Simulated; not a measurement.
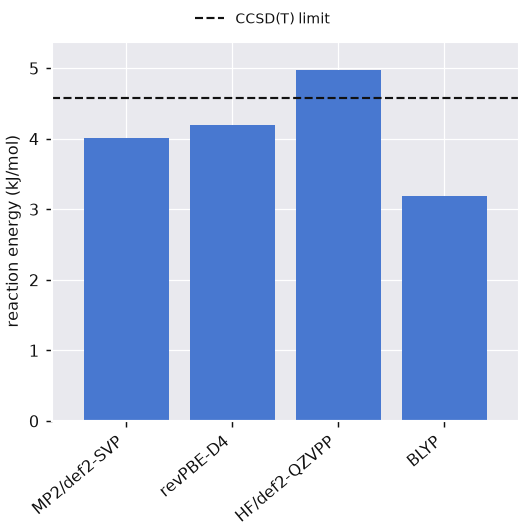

Electronic reaction energy of CH₈GaNSi (CN[SiH2][GaH2]) + AlNH₃Cl ([NH2][AlH][Cl]) → CH₅AlClN (C[NH][AlH][Cl]) + GaSiNH₆ (N[SiH2][GaH2]) (SMILES in brackets) at several levels (functionals in def2-TZVPP unless a basis is named), isolated molecules at PBE0-D4 triple-zeta geometries, minima by their frequencies, no zero-point or thermal terms. The line is frozen-core CCSD(T) at the basis limit (MP2 extrapolated from triple and quadruple zeta, plus CCSD(T) less MP2 in a smaller set). No dispersion term is added to BLYP. The distance of MP2/def2-SVP to the limit includes basis error.

What do zero-point energy and temperature add?

Zero-point change 1.0 kJ/mol; at 298.15 K and 1 bar the CCSD(T) limit plus thermal terms gives an enthalpy of reaction of 5.3 and a free energy of 5.8 kJ/mol (harmonic PBE0-D4 modes, ideal gas).

Give the values.

```tsv
level	kJ/mol	less CCSD(T) limit
MP2/def2-SVP	4.0	−0.6
revPBE-D4	4.2	−0.4
HF/def2-QZVPP	5.0	0.4
BLYP	3.2	−1.4
CCSD(T) limit	4.6	0.0
```

Note: no scalar relativity up to krypton; outer-core shells are correlated without core-valence functions, which makes the correlated values less sure; one conformer of each flexible molecule.
